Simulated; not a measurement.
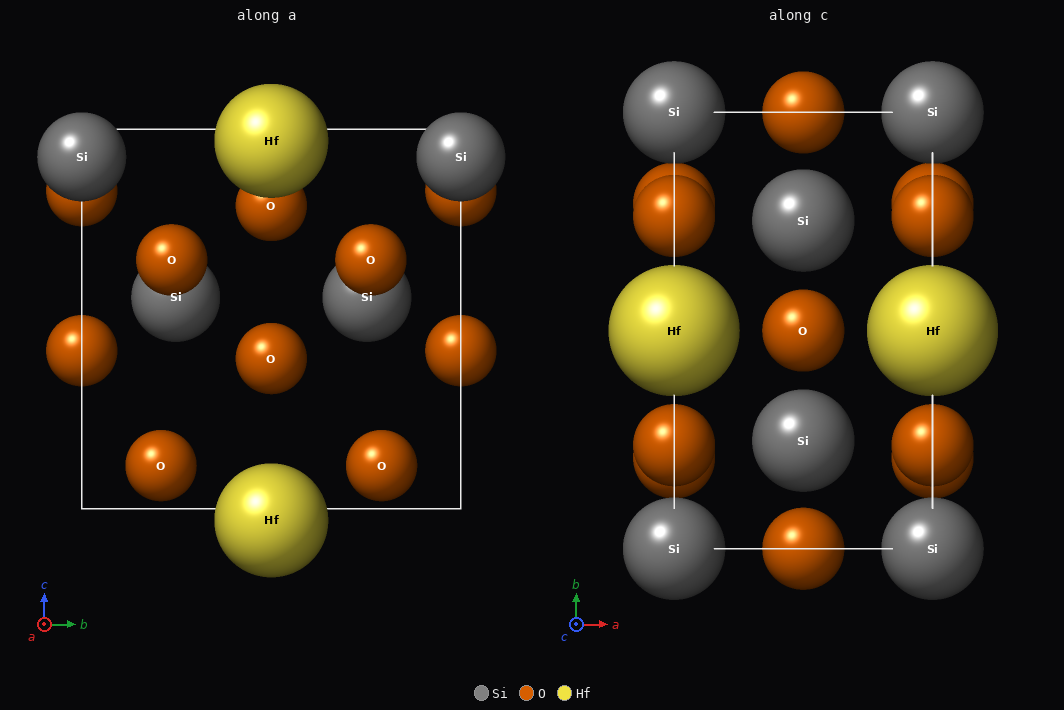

A spheres-only rendering, viewed along the a axis and along the c axis. The conventional unit cell is outlined; an atom on or near a face, edge or corner is repeated at each equivalent position.

HfSi$_{3}$O$_{8}$, space group Pmm2 (No. 25), a = 3.44 Å, b = 5.82 Å, c = 5.82 Å, α = 90.00°, β = 90.00°, γ = 90.00°.

The numbers come from an electronic-structure code, difference of finished runs, DFT, r2SCAN, plane waves, PAW, using wavefunction cutoff 500 eV.

> Metal, semiconductor or insulator?

An insulator at this level, with a gap of 4.67 eV.

Starting structure: a structure type filled with these elements by a generator (whether the compound takes this form wasn't checked). Earlier steps of the study may have refined or changed the cell and positions. An electronic-structure calculation with the program was run on it.
